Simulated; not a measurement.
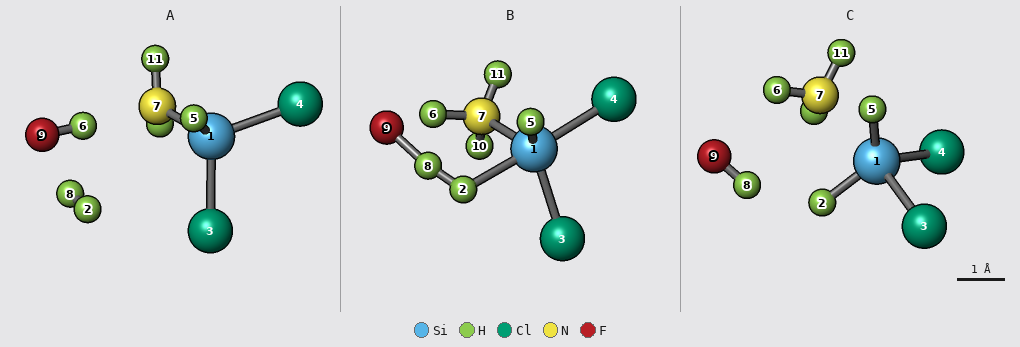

Three geometries of SiNH$_{6}$Cl$_{2}$F: a saddle point and the two minima that it joins, in shuffled order. The picture is a ball-and-stick view, seen from a free direction. Sticks join atoms that are closer than about 1.2 times the sum of their covalent radii (a little more with hydrogen).

Stationary points at PBE0-D4/def2-TZVP, single-point energies with CCSD(T)/CBS, SPW92 (LDA), RPA@PBE (def2-TZVPP where no basis is named). The energies are electronic, without zero-point or thermal terms, and both ends are the minima reached downhill from the saddle, with any fragments still in contact. CCSD(T)/CBS stands for a frozen-core estimate: MP2 correlation extrapolated from def2-TZVPP and def2-QZVPP, CCSD(T) minus MP2 from the smaller set.

Q: Identify the saddle point and describe the reaction.

A: Frame B is the saddle point. Counted by bonded pieces, C holds HF + NH₃ + SiH₂Cl₂ and A holds HF + H₂ + SiH₃NCl₂. From C over the saddle to A, bonds form: Si1–N7 (2.20 → 1.84 → 1.73 Å), H2–H8 (1.73 → 0.92 → 0.75 Å), H6–F9 (2.18 → 1.32 → 0.95 Å). Bonds break: Si1–H2 (1.49 → 1.83 → 3.92 Å), H6–N7 (1.02 → 1.13 → 1.73 Å), H8–F9 (0.93 → 1.27 → 2.52 Å). The saddle has one imaginary mode, 945i cm⁻¹. With CCSD(T)/CBS the barrier is 26.2 kcal/mol from C and 37.4 kcal/mol from A, and A lies 11.1 kcal/mol below C.

```
      level  barrier from C (kcal/mol)  barrier from A (kcal/mol)  A less C (kcal/mol)
CCSD(T)/CBS                       26.2                       37.4                −11.1
SPW92 (LDA)                        7.9                       13.8                 −6.0
    RPA@PBE                       27.0                       37.6                −10.5
```

Against CCSD(T)/CBS, RPA@PBE comes closest on the barrier from C (+0.8 kcal/mol) and SPW92 (LDA) misses most (−18.4 kcal/mol).

Cost: 9 of the runs behind this (inputs of 11 atoms) took 1.2 s to 2 min of wall time each (median 9.5 s), on 8 threads of Arm Neoverse V1. Launch command: `dft run in.yaml --threads 8 --pin off --events-out ev --progress --plain --max-ram 19148MiB`. The hosts were shared, and the program was a development build.
